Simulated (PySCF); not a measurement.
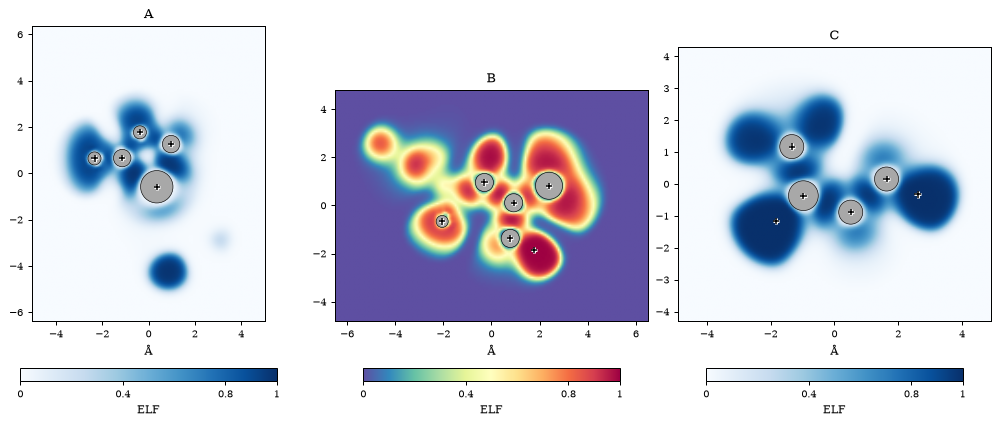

The electron localisation function of 3 systems, each on a plane through atoms (crosses mark nuclei in the plane; grey discs cover the cores).

Level of theory: PBE0/pcSseg-1, SCF density, gas phase, non-relativistic in PySCF.

System 1: C₃H₈B₂F₂ (SMILES CCBCB(F)F), the plane of atoms C1, C2 and B3. Geometry: GFN2-xTB.

```tsv
atom	x (Å)	y (Å)	z (Å)
C	-1.6155	-0.0643	0.8582
C	-1.1043	-0.8751	-0.3336
B	0.1816	-0.3625	-1.0788
C	0.9924	0.9090	-0.5972
B	2.0691	0.4346	0.4392
F	1.8392	0.3484	1.7376
F	3.2841	0.0473	0.0973
H	-1.9224	0.9303	0.5420
H	-0.8404	0.0377	1.6131
H	-2.4748	-0.5508	1.3157
H	-0.8940	-1.8959	0.0059
H	-1.9192	-0.9944	-1.0552
H	0.5709	-0.9659	-2.0047
H	1.4952	1.3779	-1.4411
H	0.3337	1.6318	-0.1202
```

System 2: C₅H₉FS₃Si, the plane of atoms C1, C2 and S3. Geometry: GFN2-xTB.

```csv
atom,x (Å),y (Å),z (Å)
C,-2.4577,0.5614,-0.3378
C,-1.7689,-0.6836,0.0923
S,-2.5943,-1.9135,0.7726
C,-0.2955,-0.7750,-0.0341
Si,0.4631,-0.1660,1.6374
S,2.5848,-0.4322,1.4766
C,2.8713,0.2891,-0.1771
S,2.0273,-0.5307,-1.5537
C,0.3020,-0.0169,-1.2069
F,0.2783,1.3380,-0.9852
H,-2.0117,1.4319,0.1437
H,-3.5147,0.5108,-0.0901
H,-2.3573,0.7013,-1.4153
H,-0.0129,-1.8262,-0.1413
H,0.1394,1.2491,1.7967
H,0.0494,-1.0483,2.7074
H,3.9336,0.1801,-0.3788
H,2.5920,1.3398,-0.1708
H,-0.2380,-0.1999,-2.1430
```

System 3: C₄H₈O₂Si₂, the plane of atoms O3, C4 and Si5. Geometry: GFN2-xTB.

```xyz
16

O     2.7921    1.2083    2.1734
C     2.4377    0.8891    1.0757
O     3.2291    0.3434    0.1303
C     2.3438    0.1437   -0.9866
Si    0.8214    0.8364    0.0040
Si   -0.7584   -0.6923    0.6380
C    -2.2713   -0.9096   -0.4822
C    -2.5455   -0.0872    0.7723
H     2.3487   -0.9142   -1.2546
H     2.7134    0.7133   -1.8409
H     0.4500    2.1603   -0.5145
H    -0.4721   -1.8646    1.4623
H    -2.7725   -1.8644   -0.5386
H    -2.3320   -0.3769   -1.4205
H    -2.7756    0.9569    0.6149
H    -3.2165   -0.5335    1.4908
```

Q: Which map belongs to which system?

A: Panel A is system 3, C₄H₈O₂Si₂: the plane holds O, C and Si. C–O (1.20 Å): the ELF peaks at about 0.85 between the atoms; a short, multiple covalent bond. Panel B is system 2, C₅H₉FS₃Si: the plane holds C, S, F and H. C–C (1.48 Å): the ELF peaks at about 0.95 between the atoms; localised, covalent bonding. Panel C is system 1, C₃H₈B₂F₂: the plane holds C, B and H. C–C (1.53 Å): the ELF peaks at about 0.95 between the atoms; a shared electron pair.

Time and hardware: 3 timed runs behind this (PBE0/pcSseg-1 NMR shielding; inputs of 15 to 19 atoms) took 38 s to 2.4 min of wall time each, on one thread of Arm Neoverse N1. The hosts were shared, so the times are rough.
